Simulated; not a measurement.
Run report: CH7NOSi, single-point calculation

System: CH7NOSi, SMILES OCN[SiH3].
Method: B3LYP/6-31G*, RKS.

The geometry comes from this level: PBE0-D4/def2-TZVP.

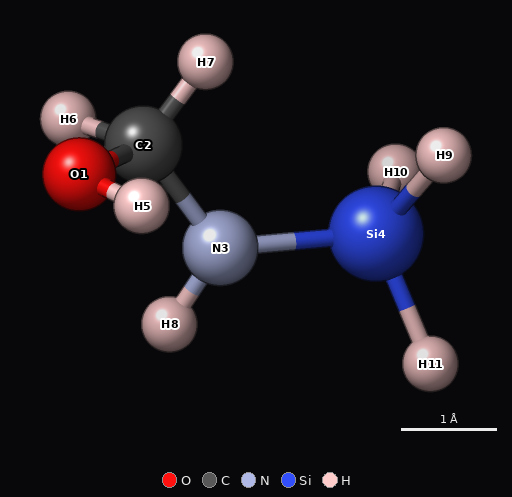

Figure 1. The input geometry (ball-and-stick view, seen at a tilt; atoms are numbered from 1 in the order of the input). Bond lengths as drawn: C–H 1.09 to 1.10 Å, C–N 1.43 Å, C–O 1.41 Å, H–N 1.01 Å, H–O 0.96 Å, H–Si 1.49 Å and N–Si 1.72 Å.

The input:
```yaml
crystal:
  periodic: [false, false, false]
  atoms:
    - symbol: O
      position_ang: [-1.208000, 1.808500, -0.668400]
    - symbol: C
      position_ang: [-0.009800, 1.197800, -0.260600]
    - symbol: "N"
      position_ang: [0.021500, -0.204300, -0.552200]
    - symbol: Si
      position_ang: [0.472500, -1.425900, 0.571200]
    - symbol: H
      position_ang: [-1.930700, 1.291100, -0.299300]
    - symbol: H
      position_ang: [0.776900, 1.753100, -0.781300]
    - symbol: H
      position_ang: [0.150800, 1.320600, 0.820400]
    - symbol: H
      position_ang: [0.033200, -0.410500, -1.539700]
    - symbol: H
      position_ang: [-0.212700, -1.140500, 1.860100]
    - symbol: H
      position_ang: [1.934400, -1.515500, 0.858100]
    - symbol: H
      position_ang: [0.037100, -2.731600, 0.012700]
basis:
  gaussian: {orbitals: "6-31G*"}
hamiltonian: {xc: {name: B3LYP}}
accuracy: high
output: {orbitals: {seedname: orbitals}}
```

Machine: 1 thread of Intel Xeon (Granite Rapids), 96 GiB of memory available, shared host.

Launched with:
```bash
dft run input.yaml --threads 1 --pin off --max-ram 3480MiB --events-out events.jsonl --progress --plain --runs-dir runs
```

The program's output:
```
Functional definition: B3LYP
  name "B3LYP"
  parameter a0 = 0.2
  parameter ax = 0.72
  parameter ac = 0.81
  exchange = (1 - a0 - ax)*slater_x + ax*b88_x + a0*exact_x
  correlation = (1 - ac)*vwn_rpa_c + ac*lyp_c
1824 factors; integrals over basis functions are off by at most 3.9e-9 eV
mean field evaluation 1: about -12558.7846 eV, gradient 6.0e1 eV
mean field evaluation 2: about -12550.0442 eV, gradient 8.7e1 eV
mean field evaluation 4: about -12565.5088 eV, gradient 3.8e0 eV
mean field evaluation 8: about -12565.7106 eV, gradient 1.9e-1 eV
mean field evaluation 16: about -12565.7106 eV, gradient 1.1e-5 eV
mean field -12565.71064836 eV, -461.7813489825 hartree, gradient 5.1e-8 eV, S^2 0.000000; 0 other end points of the search recorded, 0 dependent functions left out
reference -12565.71068835 eV, -461.7813504522 hartree; 21, 21 occupied and 57, 57 virtual orbitals, 1824 factors
Total energy: -12565.71068835 eV, -461.7813504522 hartree
```

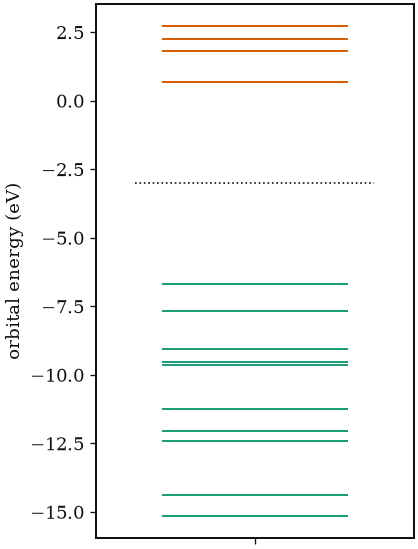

Figure 2. Orbital energies near the frontier; the dotted line parts filled from empty levels, and levels within 0.02 eV of each other stand side by side. Highest filled −6.70 eV, lowest empty 0.68 eV, 7.38 eV apart.

Summary:

| quantity | value |
| --- | --- |
| outcome | converged |
| total energy | −461.781350 hartree |
| basis functions | 78 |
| SCF solution under orbital rotations | stable |
| HOMO | −6.70 eV |
| LUMO | 0.68 eV |
| wall time | 4.2 s |
| peak memory | 0.27 GiB |
